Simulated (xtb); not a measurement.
# GFN2-xTB run of Ge2Cl6O ((Cl3Ge)2O)

Aim: a geometry optimisation of Ge2Cl6O ((Cl3Ge)2O). 

The results are computed with xtb 6.7.1.

5 further runs of the same task are left out: 5 set aside as unsound or not needed.

## (1) The molecule

The species is Ge2Cl6O (9 atoms), meant as a singlet with charge 0. All atoms were displaced at random from a relaxed shape. The run starts from this shape.

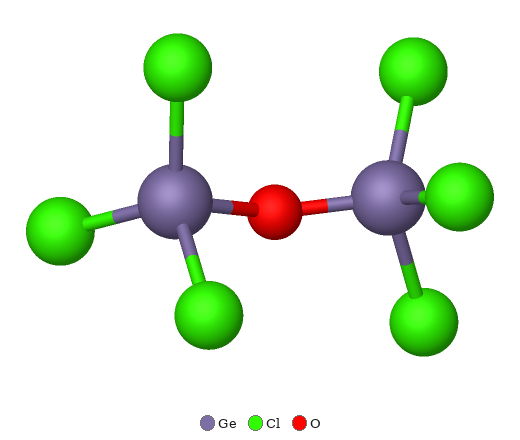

The structure, seen from a chosen angle (germanium purple, chlorine green, oxygen red).

## (2) A structure relaxation at GFN2-xTB

Input file .CHRG:

```
0
```

Input file .UHF:

```
0
```

Input file coord:

```
$coord
     -1.803951455829      0.540348288075      2.420871446474  ge
     -3.209624233632     -2.736058866801      4.294119159293  cl
     -4.761599608003      3.276501641182      1.813305600146  cl
      1.311054190743      2.166400926532      4.348656655250  cl
     -0.975136474829     -0.160324364413     -0.468066263809  o
      1.716627211610     -0.829797638584     -2.650605451445  ge
      3.565988786214      2.917812725467     -2.926051931371  cl
     -0.125251047540     -1.878690124058     -5.878238775045  cl
      4.220495429478     -3.495615385333     -1.028181087148  cl
$end
```

The run is started by

```sh
$ xtb coord --gfn2 -o tight | tee out.txt
```

Output:

```text
* xtb version 6.7.1
[...]
          :  # basis functions                  84          :
[...]
          :  # electrons                        56          :
[...]
          :  Hamiltonian                  GFN2-xTB          :
[...]
          :  net charge                          0          :
          :  unpaired electrons                  0          :
[...]
   *** convergence criteria satisfied after 16 iterations ***
[...]
   *** GEOMETRY OPTIMIZATION CONVERGED AFTER 19 ITERATIONS ***
[...]
   *** convergence criteria satisfied after 3 iterations ***
[...]
         ::                     SUMMARY                     ::
         :::::::::::::::::::::::::::::::::::::::::::::::::::::
         :: total energy             -35.582180803947 Eh    ::
         :: gradient norm              0.000121505698 Eh/a0 ::
         :: HOMO-LUMO gap              5.035200702123 eV    ::
         ::.................................................::
         :: SCC energy               -35.610274195469 Eh    ::
         :: -> isotropic ES            0.007876173918 Eh    ::
         :: -> anisotropic ES         -0.009283468050 Eh    ::
         :: -> anisotropic XC         -0.000360480715 Eh    ::
         :: -> dispersion             -0.016739195334 Eh    ::
         :: repulsion energy           0.028093391523 Eh    ::
         :: add. restraining           0.000000000000 Eh    ::
         :: total charge              -0.000000000000 e     ::
         :::::::::::::::::::::::::::::::::::::::::::::::::::::
[...]
        28        2.0000           -0.4632796             -12.6065 (HOMO)
        29                         -0.2782394              -7.5713 (LUMO)
[...]
     #   Z          covCN         q      C6AA      α(0)
     1  32 ge       3.284     0.397   181.911    25.129
     2  17 cl       0.818    -0.057   100.835    15.362
     3  17 cl       0.818    -0.053   100.717    15.353
     4  17 cl       0.818    -0.070   101.255    15.393
     5   8 o        1.562    -0.435    21.594     6.270
     6  32 ge       3.284     0.398   181.904    25.128
     7  17 cl       0.818    -0.063   101.016    15.375
     8  17 cl       0.818    -0.051   100.660    15.348
     9  17 cl       0.818    -0.067   101.139    15.385
[...]
molecular dipole:
                 x           y           z       tot (Debye)
 q only:        0.157       0.022       0.106
   full:        0.110       0.016       0.074       0.338
molecular quadrupole (traceless):
[...]
          | TOTAL ENERGY              -35.582180803947 Eh   |
          | GRADIENT NORM               0.000121505698 Eh/α |
          | HOMO-LUMO GAP               5.035200702123 eV   |
           -------------------------------------------------
[...]
```

Standard error:

```text
normal termination of xtb
```

Wall time 0.97 s (1 thread of Intel Xeon at 2.70GHz, shared host).

Step by step:

```csv
step,energy from the first frame kept (eV)
0,0.0000
1,-0.2011
2,-0.2525
3,-0.2909
4,-0.2950
5,-0.2957
6,-0.2959
7,-0.2960
8,-0.2960
9,-0.2961
10,-0.2961
11,-0.2962
12,-0.2962
13,-0.2963
14,-0.2964
15,-0.2965
16,-0.2966
17,-0.2966
18,-0.2967
```

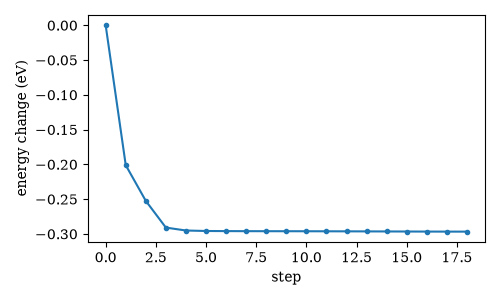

Energy along the run.

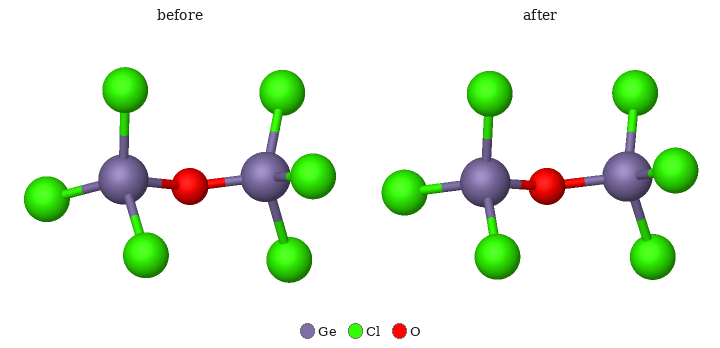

Before and after, at one scale.

After the run. Bond lengths: Ge1–Cl2 2.095 Å, Ge1–Cl3 2.092 Å, Ge1–Cl4 2.103 Å, Ge1–O5 1.745 Å, O5–Ge6 1.745 Å, Ge6–Cl7 2.099 Å, Ge6–Cl8 2.090 Å, Ge6–Cl9 2.101 Å. Some angles: Cl2–Ge1–Cl3 112.8°, Cl2–Ge1–Cl4 112.0°, Cl2–Ge1–O5 105.8°, Cl3–Ge1–Cl4 112.4°, Cl3–Ge1–O5 104.3°, Cl4–Ge1–O5 108.8°, Ge1–O5–Ge6 147.5°, O5–Ge6–Cl7 107.4°, O5–Ge6–Cl8 103.3°, O5–Ge6–Cl9 108.2°.

## (3) Results

At GFN2-xTB:

```
                      quantity          value
       total energy at the end   -35.58218 Eh
                 dipole moment         0.34 D
                   HOMO energy      -12.61 eV
                   LUMO energy       -7.57 eV
                 HOMO–LUMO gap        5.04 eV
             dispersion energy  -43.95 kJ/mol
mean polarisability (D4 model)    148.7 bohr³
```

In words: At the final geometry: Bond lengths: Ge1–Cl2 2.095 Å, Ge1–Cl3 2.092 Å, Ge1–Cl4 2.103 Å, Ge1–O5 1.745 Å, O5–Ge6 1.745 Å, Ge6–Cl7 2.099 Å, Ge6–Cl8 2.090 Å, Ge6–Cl9 2.101 Å. Some angles: Cl2–Ge1–Cl3 112.8°, Cl2–Ge1–Cl4 112.0°, Cl2–Ge1–O5 105.8°, Cl3–Ge1–Cl4 112.4°, Cl3–Ge1–O5 104.3°, Cl4–Ge1–O5 108.8°, Ge1–O5–Ge6 147.5°, O5–Ge6–Cl7 107.4°, O5–Ge6–Cl8 103.3°, O5–Ge6–Cl9 108.2°. The optimisation took 19 steps and changed the energy by -0.297 eV. Mulliken charges run from -0.43 on O5 to +0.40 on Ge6.
